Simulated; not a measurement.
## Geometry relaxation, with input and output: BN2H6Cl (part 1 of 2)

System: BN2H6Cl.
Method: RKS PBE-D4/6-31G*.

The input holds or restrains some coordinates. It belongs to a series of runs on one base structure; here: pulled along the bonds that form and break, towards end B. Figures and captions count atoms from 1; the log counts them from 0 in places.

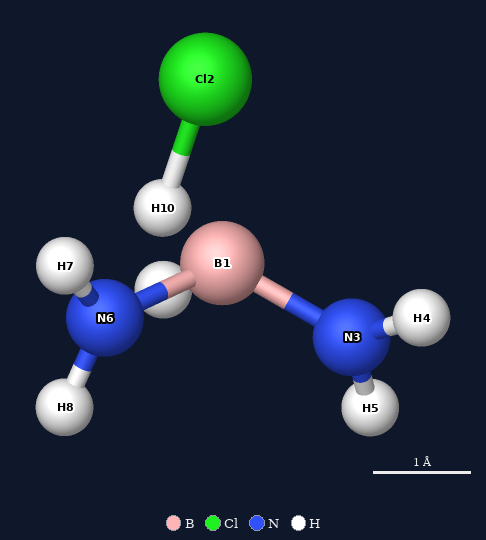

Figure 1. The starting structure (ball-and-stick view, seen at a tilt; atoms are numbered from 1 in the order of the input). Bond lengths as drawn: B–N 1.55 Å, Cl–H 1.52 Å and H–N 1.06 Å.

Results in brief

| quantity | value |
| --- | --- |
| outcome | converged under the restraints of the input |
| total energy | −16268.0251 eV |
| mean-field energy | −16267.8669 eV |
| largest force (length of the vector) at the end, held atoms and coordinates included | 0.734 eV/Å |
| hardware | 1 thread of Arm Neoverse V1, 24 GiB of memory available, shared host |
| wall time | 29 s |
| peak memory | 0.12 GiB |

The input
```yaml
crystal:
  periodic: [false, false, false]
  atoms:
    - { symbol: B, position_ang: [0.0, 0.0, 0.0] }
    - { symbol: Cl, position_ang: [0.0, 0.0, 2.21] }
    - { symbol: "N", position_ang: [1.3423, 0.0, -0.775] }
    - { symbol: H, position_ang: [1.8089, -0.9179, -1.0268] }
    - { symbol: H, position_ang: [1.7937, 0.9179, -1.0532] }
    - { symbol: "N", position_ang: [-1.3423, 0.0, -0.775] }
    - { symbol: H, position_ang: [-2.0112, -0.8164, -0.6764] }
    - { symbol: H, position_ang: [-1.5914, 0.8164, -1.4036] }
    - { symbol: H, position_ang: [-0.1864, 1.4017, 0.4698] }
    - { symbol: H, position_ang: [-0.166, 1.2482, 1.3665] }
basis:
  gaussian: { orbitals: "6-31G*" }
hamiltonian:
  xc: pbe
  dispersion: d4
relax:
  f_tol: 0.15
  max_steps: 25
  restrain:
    - { distance: [0, 8], at: 1.19, k: 30.0 }
    - { distance: [9, 1], at: 1.37, k: 30.0 }
    - { distance: [0, 1], at: 3.06, k: 30.0 }
    - { distance: [9, 8], at: 1.86, k: 30.0 }
output:
  orbitals: {}
```

Launched with:
```bash
dft run input.yaml --threads 1 --pin off --max-ram 2048MiB --backend cpu --events-out ev --progress --plain --runs-dir out
```

Log
```
The last accepted step is kept in [file] (removed where the run ends without a failure and the disk answers)
Engine: dft, aarch64-unknown-linux-gnu
Functional definition: PBE
  parameter kappa = 0.804
  parameter beta = 0.06672455060314922
  exchange = pbe_x(kappa = kappa, mu = beta*pi^2/3)
  correlation = pbe_c(beta = beta)
1004 factors; their error is unknown
mean field evaluation 1: about -16252.4150 eV, gradient 7.7e1 eV
mean field evaluation 2: about -16169.5752 eV, gradient 1.7e2 eV
mean field evaluation 4: about -16263.8658 eV, gradient 1.2e1 eV
mean field evaluation 8: about -16264.1835 eV, gradient 1.3e-1 eV
mean field evaluation 16: about -16264.1342 eV, gradient 6.2e-4 eV
mean field -16264.13418224 eV, -597.6959069711 hartree, gradient 6.4e-5 eV, S^2 0.000000; 0 other end points of the search recorded, 0 dependent functions left out
the calculation of the forces begins
reference -16264.13420961 eV, -597.6959079770 hartree; 21, 21 occupied and 55, 55 virtual orbitals, 1004 factors
relax step   1: F+E_penalty+E_count = -16264.30415969 eV  Δ(F+E_penalty+E_count) = +0.000e0 eV  max|allowed force component| = 3.395e0 eV/Å  E_restraint = 26.04415817 eV  max|allowed force component, restraints' pulls added| = 3.221e1 eV/Å  Δτ_max = 0.0000 Å  (28 SCF iters, accepted)
  distance B 0 - H 8 = 1.4900 Å
  distance H 9 - Cl 1 = 1.5156 Å
  distance B 0 - Cl 1 = 2.2100 Å
  distance H 9 - H 8 = 0.9100 Å
these checks for a lower state are left out or cut short: starts, cluster_reference, orbital_swaps, neighbouring_geometries, increment
1004 factors; their error is unknown
mean field -16264.97584566 eV, -597.7268375313 hartree, gradient 1.5e-5 eV, S^2 0.000000; 0 other end points of the search recorded, 0 dependent functions left out
[... from here on the field's lines of each further geometry are left out, up to the last ...]
relax step   2: F+E_penalty+E_count = -16265.13919701 eV  Δ(F+E_penalty+E_count) = -8.350e-1 eV  max|allowed force component| = 3.601e0 eV/Å  E_restraint = 10.21904318 eV  max|allowed force component, restraints' pulls added| = 1.919e1 eV/Å  Δτ_max = 0.1963 Å  (34 SCF iters, accepted)
relax step   3: F+E_penalty+E_count = -16265.99826571 eV  Δ(F+E_penalty+E_count) = -8.591e-1 eV  max|allowed force component| = 2.421e0 eV/Å  E_restraint = 1.83310918 eV  max|allowed force component, restraints' pulls added| = 8.307e0 eV/Å  Δτ_max = 0.1949 Å  (34 SCF iters, accepted)
relax step   4: F+E_penalty+E_count = -16266.76512738 eV  Δ(F+E_penalty+E_count) = -7.669e-1 eV  max|allowed force component| = 1.021e0 eV/Å  E_restraint = 0.02265610 eV  max|allowed force component, restraints' pulls added| = 8.052e-1 eV/Å  Δτ_max = 0.1944 Å  (34 SCF iters, accepted)
relax step   5: F+E_penalty+E_count = -16267.26666512 eV  Δ(F+E_penalty+E_count) = -5.015e-1 eV  max|allowed force component| = 9.105e-1 eV/Å  E_restraint = 0.03214660 eV  max|allowed force component, restraints' pulls added| = 9.105e-1 eV/Å  Δτ_max = 0.1947 Å  (27 SCF iters, accepted)
relax step   6: F+E_penalty+E_count = -16267.56142622 eV  Δ(F+E_penalty+E_count) = -2.948e-1 eV  max|allowed force component| = 2.440e0 eV/Å  E_restraint = 0.02349114 eV  max|allowed force component, restraints' pulls added| = 2.440e0 eV/Å  Δτ_max = 0.1922 Å  (27 SCF iters, accepted)
relax step   7: F+E_penalty+E_count = -16267.75259952 eV  Δ(F+E_penalty+E_count) = -1.912e-1 eV  max|allowed force component| = 1.776e0 eV/Å  E_restraint = 0.03045039 eV  max|allowed force component, restraints' pulls added| = 1.776e0 eV/Å  Δτ_max = 0.2000 Å  (26 SCF iters, accepted)
relax step   8: F+E_penalty+E_count = -16267.89245055 eV  Δ(F+E_penalty+E_count) = -1.399e-1 eV  max|allowed force component| = 1.035e0 eV/Å  E_restraint = 0.02136437 eV  max|allowed force component, restraints' pulls added| = 1.035e0 eV/Å  Δτ_max = 0.1947 Å  (26 SCF iters, accepted)
relax step   9: F+E_penalty+E_count = -16267.99558947 eV  Δ(F+E_penalty+E_count) = -1.031e-1 eV  max|allowed force component| = 9.259e-1 eV/Å  E_restraint = 0.02341062 eV  max|allowed force component, restraints' pulls added| = 5.646e-1 eV/Å  Δτ_max = 0.2000 Å  (26 SCF iters, accepted)
relax step  10: F+E_penalty+E_count = -16267.99969345 eV  Δ(F+E_penalty+E_count) = -4.104e-3 eV  max|allowed force component| = 5.071e-1 eV/Å  E_restraint = 0.02492412 eV  max|allowed force component, restraints' pulls added| = 6.423e-1 eV/Å  Δτ_max = 0.1738 Å  (26 SCF iters, accepted)
the calculation of the forces begins
reference -16267.86694149 eV, -597.8330833435 hartree; 21, 21 occupied and 55, 55 virtual orbitals, 1004 factors
relax step  11: F+E_penalty+E_count = -16268.02511834 eV  Δ(F+E_penalty+E_count) = -2.542e-2 eV  max|allowed force component| = 6.987e-1 eV/Å  E_restraint = 0.02326705 eV  max|allowed force component, restraints' pulls added| = 6.419e-2 eV/Å  Δτ_max = 0.0936 Å  (29 SCF iters, accepted)
  distance B 0 - H 8 = 1.2037 Å
  distance H 9 - Cl 1 = 1.3398 Å
  distance B 0 - Cl 1 = 3.0805 Å
  distance H 9 - H 8 = 1.8544 Å
1004 factors; their error is unknown
mean field evaluation 96: about -16197.8146 eV, gradient 1.4e2 eV
```

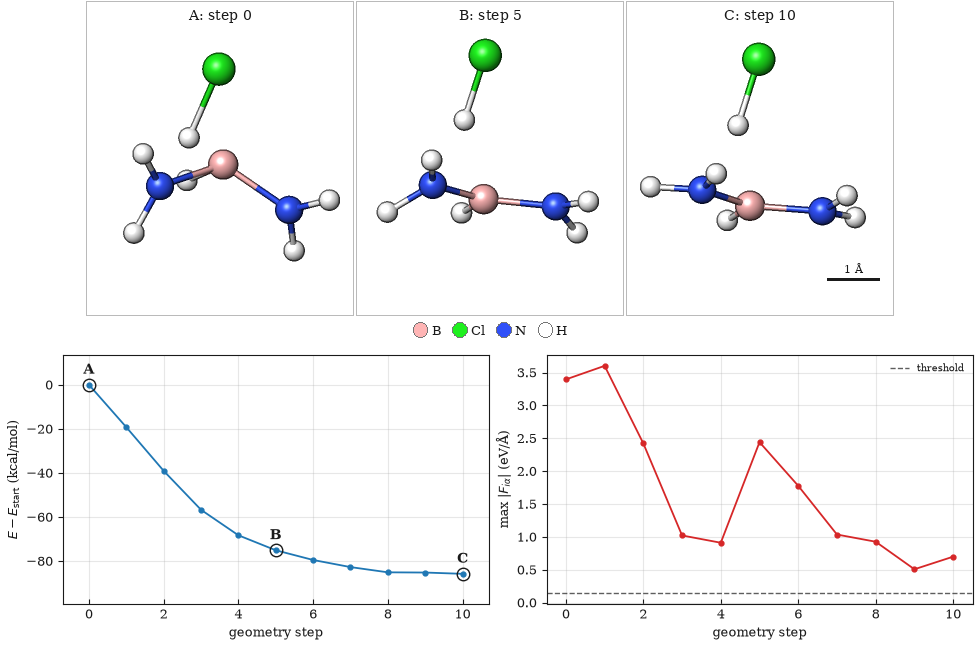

Figure 2. Frames of the restrained relaxation (ball-and-stick view, seen at a tilt) above the curves, on which the letters mark them (the first geometry is step 0 here and step 1 in the log).

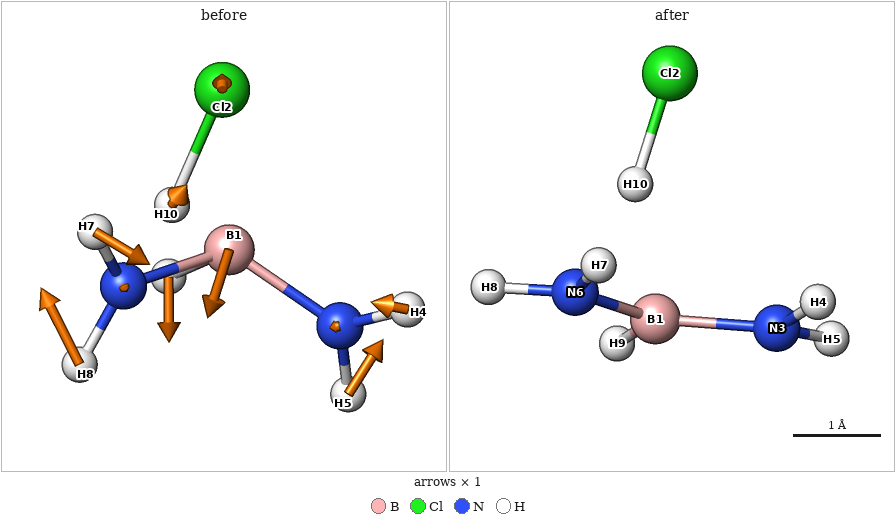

Figure 3. Before (left) and after (right) the restrained relaxation, at one scale (ball-and-stick view, seen at a tilt). The orange arrows give the displacements, at true length. H8 moves most after the best rigid fit: 1.00 Å. Largest moves by element: H 1.00 Å, B 0.86 Å, Cl 0.27 Å, N 0.13 Å. Among the contacts that change: B1–H9 1.490 → 1.204 Å, Cl2–H10 1.516 → 1.340 Å, B1–N3 1.550 → 1.418 Å, N6–H8 1.060 → 1.015 Å. Among the angles that change: N6–B1–H9 92.8° → 117.7°, N3–B1–H9 105.4° → 117.7°, H4–N3–H5 120.0° → 113.0°. The energy falls by 85.8 kcal/mol in 10 geometry steps. Largest force component: 3.4 eV/Å at the start, 0.7 eV/Å at the end. (Atoms are counted from 1 in the order of the input.)

```
mean field -16267.86691355 eV, -597.8330823166 hartree, gradient 1.2e-5 eV, S^2 0.000000; 1 other end points of the search recorded, 0 dependent functions left out
the calculation of the forces begins
reference -16267.86694149 eV, -597.8330833435 hartree; 21, 21 occupied and 55, 55 virtual orbitals, 1004 factors
Total energy: -16268.02514629 eV, -597.8388972625 hartree
Atom 0 at    -0.028240     0.651645    -0.558102 Å, force    -0.012308    -0.224475    -0.698676 eV/Å
Atom 1 at     0.010813     0.126924     2.477115 Å, force    -0.085031     0.410092    -0.121071 eV/Å
Atom 2 at     1.227335     0.031227    -0.779308 Å, force     0.014250    -0.005740     0.031557 eV/Å
Atom 3 at     1.334229    -0.961203    -0.977533 Å, force     0.013813     0.000048    -0.008316 eV/Å
Atom 4 at     2.092855     0.471139    -0.481636 Å, force    -0.008194    -0.015061    -0.004724 eV/Å
Atom 5 at    -1.280217     0.038353    -0.819019 Å, force     0.036325    -0.003760     0.037667 eV/Å
Atom 6 at    -1.390125    -0.946293    -1.049834 Å, force    -0.023861     0.001345    -0.021735 eV/Å
Atom 7 at    -2.161101     0.515268    -0.658273 Å, force    -0.006395    -0.005137     0.017113 eV/Å
Atom 8 at    -0.030501     1.806923    -0.220274 Å, force    -0.017822     0.292147     0.215845 eV/Å
Atom 9 at    -0.127448     0.915916     1.403164 Å, force     0.089222    -0.449459     0.552339 eV/Å
Dipole moment:    -0.040318    -0.167212    -0.403350 e Å
```

Trajectory as extended XYZ (Å, eV, eV/Å), 11 frames, from step=1 to step=11
```
10
Properties=species:S:1:pos:R:3:forces:R:3 step=1 energy=-16264.30416
B     0.0000    0.0000    0.0000   -0.2184   2.9901  -3.3950
Cl    0.0000    0.0000    2.2100    0.0312  -2.4964   1.2570
N     1.3423    0.0000   -0.7750   -1.3045  -0.3366   1.3751
H     1.8089   -0.9179   -1.0268   -0.5242   1.7144   0.2501
H     1.7937    0.9179   -1.0532   -0.3915  -1.7427   0.6934
N    -1.3423    0.0000   -0.7750    0.7339  -1.6423   1.5729
H    -2.0112   -0.8164   -0.6764    0.6877   1.6402  -0.3617
H    -1.5914    0.8164   -1.4036    0.3971  -1.5776   1.0669
H    -0.1864    1.4017    0.4698    0.3892   0.9725  -1.2864
H    -0.1660    1.2482    1.3665    0.1995   0.4782  -1.1724
```
